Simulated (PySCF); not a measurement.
## Electronic structure of C4H13ClO2Si2 in real space

Input file:

```
{"job": {"xc": "PBE0", "basis": "6-31G*", "kind": "nmr", "pop": true}, "charge": 0, "multiplicity": 1}
C     -1.234526    -0.836364     1.776956
Si    -1.073460    -0.106575     0.028987
C     -1.126497     1.794911     0.060952
C     -2.348002    -0.837713    -1.180611
O      0.382632    -0.569593    -0.596708
Si     1.982797    -0.698183    -0.461460
O      2.652268    -0.790463    -1.934783
C      2.747135     0.889401     0.260888
Cl     2.207109     1.120872     1.938660
H     -0.451675    -0.454136     2.425634
H     -2.188927    -0.587672     2.229884
H     -1.147699    -1.919043     1.762781
H     -2.104850     2.161819     0.354923
H     -0.403106     2.189706     0.768537
H     -0.896236     2.214625    -0.914385
H     -2.206211    -0.455969    -2.187090
H     -3.359080    -0.590220    -0.874567
H     -2.273814    -1.919875    -1.227709
H      2.276212    -1.860886     0.365809
H      2.274412    -1.357160    -2.602223
H      3.832463     0.849824     0.289256
H      2.448644     1.782079    -0.284578
```

Run with:

```sh
OMP_NUM_THREADS=1 python ens_run.py task.json out
```

Geometry: GFN2-xTB.

Method: PySCF 2.14.0, PBE0/6-31G*, SCF density, gas phase, non-relativistic.

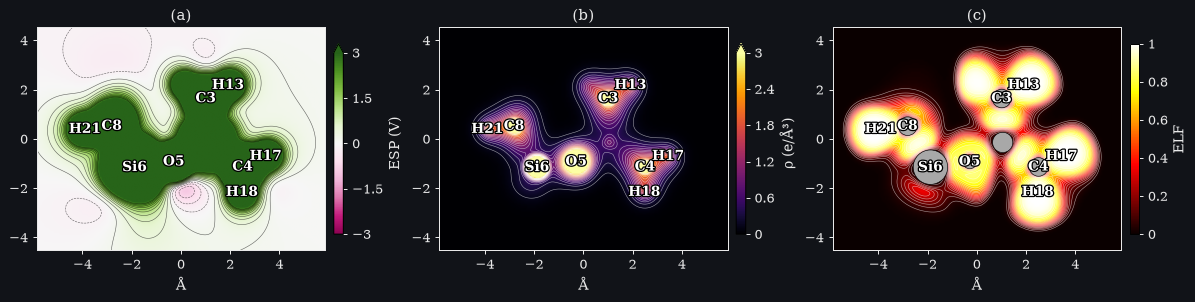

Figure 1. (a) electrostatic potential; (b) electron density; (c) electron localisation function on the plane of atoms O5, Si6 and C8. Grey discs cover the atomic cores in the ELF map.

### Read the bonding off the picture.

Atoms in the plane: C, O, Si and H.
Si–O (1.61 Å): ρ is about 1.2 e/Å³ halfway; the ELF peaks at about 0.85 between the atoms; a short, strongly polar bond.
C–Si (1.90 Å): the density is about 0.96 e/Å³ at the midpoint; the ELF peaks at about 1 between the atoms, as expected for a shared electron pair.
C–H (1.08 Å): the density is about 1.9 e/Å³ at the midpoint; the ELF climbs to about 1 towards the hydrogen, as it does in any bond to H: a covalent bond by its length.
The ELF also peaks beside O5, away from the bonds: lone-pair regions.
In this plane, outside the dense part of the molecule, the potential is most negative (−0.9 V) near O5.

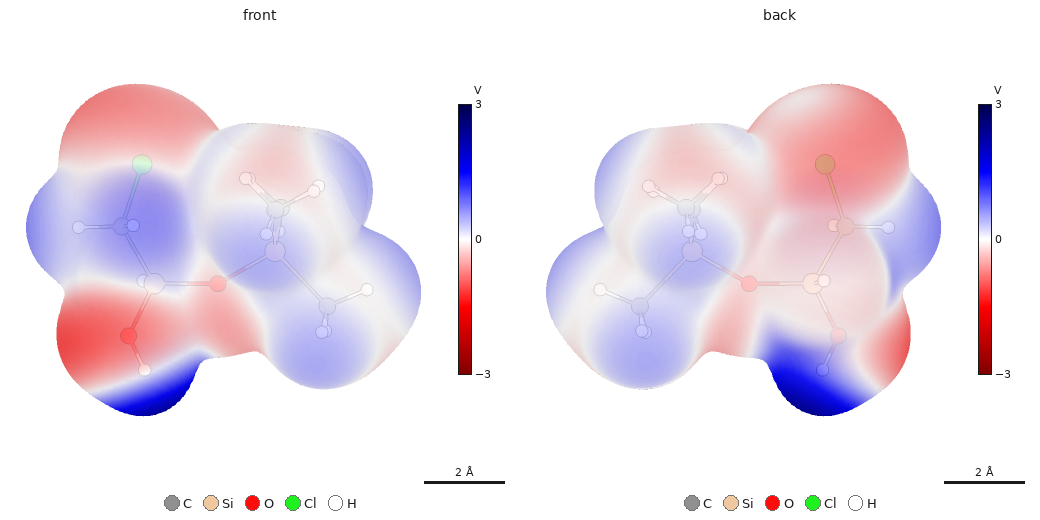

Figure 2. The electrostatic potential painted on the density surface at 0.001 e/bohr³, seen from the front and from behind; red is negative and blue positive.

### Describe the electrostatic potential map.

The most negative region (about −1.1 V) lies over O7, the most positive (about +2.3 V) over H20. O7 is a likely acceptor of a hydrogen bond.

Run time: the PBE0/6-31G* NMR shielding run behind this (22 atoms in its input) took 76 s (wall time) on one thread of Intel Xeon Platinum 8259CL, with a peak memory of 0.85 GiB. The host was shared with other jobs, which can slow a run.
